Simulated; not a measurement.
# How Ni(110) screens a field, part 3 of 3

Where does the screening charge of Ni(110) sit?

Plane-wave DFT, PBE, built-in PAW.

So far. Step 9 (Single point, field 0.4 V/Å): The dipole is 0.179 e·Å. Step 10 (The response): The induced dipole is that of a conductor 9.22 Å thick.

**11. The same run with other settings**

This step: plane-wave DFT, PBE, built-in PAW.

An input spoilt on purpose, to show how the run answers: it repeats the earlier run at 0.05 V/Å with scf.max_iter to 5.

File input.yaml:

```yaml
crystal:
  lattice:
    - [3.52, 0.0, 0.0]
    - [0.0, 2.4890158698, 0.0]
    - [0.0, 0.0, 24.2225396744]
  atoms:
    - { symbol: Ni, position: [0.5, 0.5, 0.3715547635], spin: 0.7 }
    - { symbol: Ni, position: [0.0, 0.0, 0.4229328581], spin: 0.7 }
    - { symbol: Ni, position: [0.5, 0.5, 0.4743109527], spin: 0.7 }
    - { symbol: Ni, position: [0.0, 0.0, 0.5256890473], spin: 0.7 }
    - { symbol: Ni, position: [0.5, 0.5, 0.5770671419], spin: 0.7 }
    - { symbol: Ni, position: [0.0, 0.0, 0.6284452365], spin: 0.7 }
magnetization:
  spin_polarized: true
kpoints:
  mp_grid: { grid: [14, 20, 1] }
hamiltonian:
  xc: pbe
scf:
  occupations: { method: fermi_dirac, width: 0.1 }
  convergence: { dr2_threshold: 1.0e-10 }
  max_iter: 5
efield:
  axis: 3
  dipole_correction: true
  ramp_position: 0.97
  ramp_width: 0.06
  amplitude: 0.05
output:
  forces: true
  write_potential: true
  write_density: true
  volumetric_format: npy
```

Command:

```
> dft run input.yaml --threads 4 --pin off --max-ram 6144MiB --backend cpu --events-out ev --progress --plain --runs-dir out
```

Numbers of over 12 decimals in the logs are rounded to 6 here.

Output:

```text
Engine: dft, aarch64-unknown-linux-gnu
Pseudopotentials: kind: paw
Pseudopotential: Ni, paw, valence charge 18, recommended cutoff 420 eV (normal), Ni.paw
Functional definition: PBE
  parameter kappa = 0.804
  parameter beta = 0.066725
  exchange = pbe_x(kappa = kappa, mu = beta*pi^2/3)
  correlation = pbe_c(beta = beta)
Crystal: 6 atoms, lattice volume = 212.222 Å³
Basis set: ecut = 420 eV, 4127 PW (Γ), exchange–correlation on 48×36×324 points (8 copies of the dense FFT grid, shifted against one another)
Bands: 68, of which v1, the nominal top of the filled ones, is band 54 counted from 1 (53 counted from 0)
Symmetry: 4 space group operations
k-points: 88 of 280
Non-local potential: Ni, projectors of the file, l = 0: 3, l = 1: 2, l = 2: 3, l = 3: 1
PAW form: soft (Blöchl's): semilocal exchange-correlation on the pseudo side does not see the compensation charge
PAW one-centre angular grid: Ni, 590 points (default); XC on 64 Gauss nodes
Initial density: superposition of atomic densities (neutral atoms: chi_scale 0, normalization atom, screened)
Starting moments: Σ|m| = 4.2 μB on 6 of 6 sites
Initial wavefunctions: pseudopotential atomic-orbital guess
Functional: x = pbe(κ = 0.804, μ = 0.219515), c = pbe(β = 0.066725)
SCF iter   1: F=—  HF=-35030.484146 eV  |F-HF|=—  |Δ(HF+E_count)|=         —  Δρ=3.32e-2 (↑2.49e-2 ↓3.32e-2)  dr2=6.77e0  dr2_m=1.27e0  M=5.108 μB ∫|m|=5.355 μB  β_m=1.00  ethr=3.10e-3  p=0.021 e·Å  D=1.83e-2 V/Å  ΔV_dip=-0.44 eV  dr2_dipole=4.74e-6  V_vac-E_F(+/−)=7.36/6.70 eV  ⟨swp⟩=10.6  Hψ=61547  notcnv=0  defer=249
Mixer restart at iter 1: flushing history
efield: sawtooth ramp at fractional position 0.9700 (set: `efield.ramp_position`, or a place that a band, a saddle search or an elastic batch's reference lends), width 0.0600; the density the first Hamiltonian is built on has a dipole p = 0.021 e·Å; the dipole correction subtracts the counter field D = 1.83e-2 V/Å, which shifts the + side's vacuum level by -0.44 eV against the − side's; the planar-averaged density in the ramp window peaks in size at 7.6e-6 e/Å³
preconditioner: auto → LDOS  [metal: Δε(μ)=0.001 eV  Ē_g=7.156 eV  σ=0.100 eV  W_gap=0.00  n_scr=44 (ndim 8)  ℏωp=19.7 eV  f_vac=0.619  D(μ)=11.90/eV (n_scr^D=116)]
spin=Collinear: LDOS preconditioning applied to the charge; magnetization (m = ρ↑ − ρ↓) channel mixes plain (no charge-response kernel on spin).
SCF iter   2: F=—  HF=-35030.883730 eV  |F-HF|=—  |Δ(HF+E_count)|=   4.00e-1  Δρ=1.38e-2 (↑1.25e-2 ↓1.38e-2)  dr2=1.63e0  dr2_m=1.61e-2  M=4.810 μB ∫|m|=5.282 μB  β_m=0.31  ethr=3.10e-3  p=0.022 e·Å  D=1.89e-2 V/Å  ΔV_dip=-0.46 eV  dr2_dipole=7.44e-5  V_vac-E_F(+/−)=6.29/5.64 eV  ⟨swp⟩=2.6  Hψ=20567  notcnv=0  defer=559
density mixer auto → msr1: a metal under ldos (density of states about μ 3.57 of a free-electron gas's, 44 screened modes)
SCF iter   3: F=—  HF=-35033.066818 eV  |F-HF|=—  |Δ(HF+E_count)|=    2.18e0  Δρ=8.88e-3 (↑5.49e-3 ↓8.88e-3)  dr2=3.42e-1  dr2_m=4.76e-2  M=4.709 μB ∫|m|=5.214 μB  β_m=0.45  ethr=1.51e-3  p=0.022 e·Å  D=1.90e-2 V/Å  ΔV_dip=-0.46 eV  dr2_dipole=1.83e-5  V_vac-E_F(+/−)=5.78/5.14 eV  ⟨swp⟩=12.5  Hψ=107692  notcnv=0
SCF iter   4: F=—  HF=-35035.119920 eV  |F-HF|=—  |Δ(HF+E_count)|=    2.05e0  Δρ=1.22e-2 (↑4.43e-3 ↓1.22e-2)  dr2=2.83e-1  dr2_m=6.38e-2  M=4.378 μB ∫|m|=4.936 μB  β_m=0.58  ethr=3.17e-4  p=0.022 e·Å  D=1.91e-2 V/Å  ΔV_dip=-0.46 eV  dr2_dipole=5.46e-6  V_vac-E_F(+/−)=5.25/4.61 eV  ⟨swp⟩=9.9  Hψ=94907  notcnv=0
SCF iter   5: F=—  HF=-35035.854091 eV  |F-HF|=—  |Δ(HF+E_count)|=   7.34e-1  Δρ=4.28e-3 (↑1.33e-3 ↓4.28e-3)  dr2=4.64e-2  dr2_m=7.86e-3  M=4.176 μB ∫|m|=4.733 μB  β_m=0.76  ethr=2.62e-4  p=0.023 e·Å  D=1.92e-2 V/Å  ΔV_dip=-0.47 eV  dr2_dipole=1.71e-5  V_vac-E_F(+/−)=5.02/4.38 eV  ⟨swp⟩=8.5  Hψ=94253  notcnv=0
Error: did not converge after 5 iterations: dr2 = 4.64e-2 (threshold 1.00e-10), under the density mixer `msr1`, the choice of which `scf.mixing.algorithm: auto` left to the run (`scf.mixing.algorithm: msr1` with `scf.mixing.negative_modes: turned` runs it from the first mix; on a metal `scf.mixing.preconditioner: ldos` does); raise `scf.max_iter`, which need not help a stalled SCF, or adjust the mixing (`scf.mixing`) or, under a smearing, its width (`scf.occupations.width`, in either direction: another width is another result); this SCF holds its density and magnetisation to the symmetry operations that it keeps, and cannot end on a state that breaks one of them: [rest of the remark cut]
```

Wall time 2.8 min (4 threads of Arm Neoverse N1, shared host); peak memory 1.7 GiB.

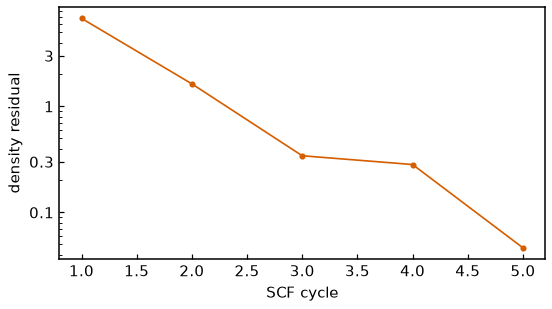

Residual by cycle in this run.

No converged result was reached; the numbers in the log don't describe the system.

After 5 cycles the residual stands at 0.046. The cap of 5 cycles in the input ended the loop.

The program's message: “Error: did not converge after 5 iterations: dr2 = 4.64e-2 (threshold 1.00e-10), under the density mixer `msr1`, the choice of which `scf.mixing.algorithm: auto` left to the run (`scf.mixing.algorithm: …”

The fault put into the input: too few SCF iterations.

**12. The same run with other settings: efield.amplitude = -0.2**

Another changed input: it repeats the earlier run at 0.05 V/Å with efield.amplitude from 0.05 to -0.2.

input.yaml: that of step 11 with these lines changed.

```diff
@@ -21,3 +21,2 @@
   convergence: { dr2_threshold: 1.0e-10 }
-  max_iter: 5
 efield:
@@ -27,3 +26,3 @@
   ramp_width: 0.06
-  amplitude: 0.05
+  amplitude: -0.2
 output:
```

Output:

```text
[...]
Crystal: 6 atoms, lattice volume = 212.222 Å³
Basis set: ecut = 420 eV, 4127 PW (Γ), exchange–correlation on 48×36×324 points (8 copies of the dense FFT grid, shifted against one another)
Bands: 68, of which v1, the nominal top of the filled ones, is band 54 counted from 1 (53 counted from 0)
Symmetry: 4 space group operations
k-points: 88 of 280
[...]
Starting moments: Σ|m| = 4.2 μB on 6 of 6 sites
[...]
SCF iter   1: F=—  HF=-35030.481330 eV  |F-HF|=—  |Δ(HF+E_count)|=         —  Δρ=3.32e-2 (↑2.50e-2 ↓3.32e-2)  dr2=6.76e0  dr2_m=1.28e0  M=5.110 μB ∫|m|=5.360 μB  β_m=1.00  ethr=3.10e-3  p=-0.086 e·Å  D=-7.31e-2 V/Å  ΔV_dip=1.77 eV  dr2_dipole=9.30e-5  V_vac-E_F(+/−)=5.66/8.34 eV  ⟨swp⟩=10.8  Hψ=61929  notcnv=0  defer=239
[...]
SCF iter  21: F=-35035.926337 eV  HF=-35035.926337 eV  |F-HF|=1.16e-10  |Δ(HF+E_count)|=  2.04e-10  Δρ=4.06e-8 (↑9.09e-9 ↓4.06e-8)  dr2=8.48e-12  dr2_m=5.86e-13  M=4.085 μB ∫|m|=4.659 μB  ethr=1.00e-12  p=-0.089 e·Å  D=-7.61e-2 V/Å  ΔV_dip=1.84 eV  dr2_dipole=1.30e-12  V_vac-E_F(+/−)=3.12/5.73 eV  ⟨swp⟩=5.8  Hψ=58858  notcnv=0
SCF 1 converged in 21 iterations: F = -35035.926337 eV  dr2 = 8.48e-12
[...]
SCF converged after 21 iterations
[...]
Magnetization: 4.0855 μB (56.0427 up, 51.9573 down)
Absolute magnetization: 4.6633 μB (∫|ρ↑−ρ↓|, with the PAW one-centre terms)
[...]
Per-site moments (μB) at R_I (Å): [(0.801858, 1.026719), (0.685645, 1.026719), (0.670372, 1.026719), (0.672244, 1.026719), (0.682117, 1.026719), (0.797414, 1.026719)]
Free energy (F): -35035.926337 eV
[...]
Internal energy: -35035.559790 eV  (E = F + TS)
E sigma→0 (E₀):  -35035.743063 eV
Entropy (-TS):   -0.366547 eV (-61.091 meV/atom)
Fermi energy:    2.548239 eV
Dipole field:    D = -0.076115 V/Å  (p = -0.089268 e·Å, saw-weighted, corrected)
Work function:   not extracted (applied field tilts the vacuum); planar V_es + V_field profile in the machine report
[...]
--- Forces (eV/Å), atoms counted from 1 ---
  atom   1  Ni     0.00000000     0.00000000     0.62401811
  atom   2  Ni     0.00000000     0.00000000    -0.42284023
  atom   3  Ni     0.00000000     0.00000000    -0.25628762
  atom   4  Ni     0.00000000     0.00000000     0.24904844
  atom   5  Ni     0.00000000     0.00000000     0.42812439
  atom   6  Ni     0.00000000     0.00000000    -0.62206418
  max |Σ_I F_I| component: 1.09e-6 eV/Å
--- Band table (eV; the first three rows and the last of 176) ---
  k-point 0 ↑: bands = [... 50 lower, 1.5479, 1.6673, 1.6861, 1.7899, 1.8667, 1.9243, 2.0424, 2.7398, ... 10 higher]
  k-point 1 ↑: bands = [... 50 lower, 1.5788, 1.6770, 1.6927, 1.7108, 1.9053, 1.9362, 1.9914, 2.7826, ... 10 higher]
  k-point 2 ↑: bands = [... 50 lower, 1.6106, 1.6322, 1.6630, 1.7216, 1.8756, 1.9051, 2.0054, 2.9112, ... 10 higher]
  k-point 87 ↓: bands = [... 50 lower, 2.7829, 2.7833, 2.8836, 2.8864, 3.5813, 3.5820, 5.8862, 5.8885, ... 10 higher]
```

Elapsed: 5.4 min, on 4 threads; peak memory 1.8 GiB.

This step gave:

- energy at zero smearing: -35035.7431 eV
- site moments: 0.8019, 0.6856, 0.6704, 0.6722, 0.6821, 0.7974 μB
- dipole along the normal: -0.08927 e·Å

Force by atom:

```csv
atom,x (eV/Å),y (eV/Å),z (eV/Å),size
Ni1,0.000,0.000,0.624,0.624
Ni2,0.000,0.000,-0.423,0.423
Ni3,0.000,0.000,-0.256,0.256
Ni4,0.000,0.000,0.249,0.249
Ni5,0.000,0.000,0.428,0.428
Ni6,0.000,0.000,-0.622,0.622
```

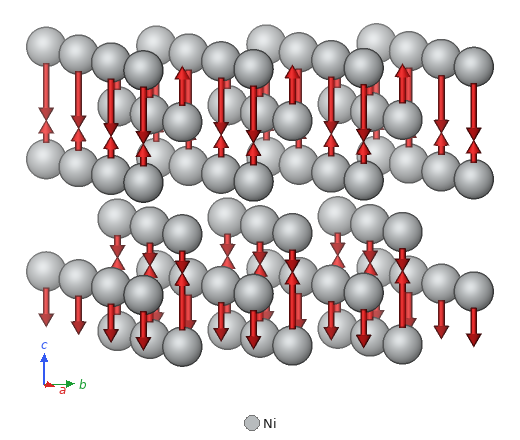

Force as arrows, the longest 0.624 eV/Å. 3×3×1 cells are drawn. Some periodic images of atoms are drawn too.

```csv
quantity,this run,earlier run,difference
dipole along the normal (e·Å),-0.08927,0.02231,-0.11
total moment (μB),4.085,4.085,-1.6e-6
```

The applied field differs, and the slope found earlier predicts a dipole of -0.0893 e·Å; this run gives -0.0893 e·Å, in line with it.

**13. Summary of results**

```json
{"work function": "4.47 eV", "image plane, upper face": "1.49 Å", "induced electrons on the upper face over ε₀E": "-1.00", "equivalent conductor thickness p/(ε₀AE)": "9.22 Å"}
```

**Reading.** The induced charge has its centre 1.49 Å outside the outermost atoms; this is the plane from which a capacitor's gap or an image potential counts. The equivalent conductor thickness exceeds the distance between the outer atoms by 2.99 Å, about the sum of the two image-plane distances. The atoms are held at bulk positions with the tabulated experimental lattice constant. The magnetic order is the one reached from the typed start; other orders were not compared.

[Logs are printed without paths, hosts, clocks, repeated set-up lines and the standing remarks that a program may print on its own settings, such as how far it seeks lower states.]

[Hosts, paths, dates, database ids (printed as entryN), source tags and the programs' standing remarks are cut or masked in the printed files.]

[Maps of the electrostatic potential energy from the program leave out the sawtooth potential of an applied field or a dipole correction, so their vacuum need not be flat; planar profiles and work functions include it.]
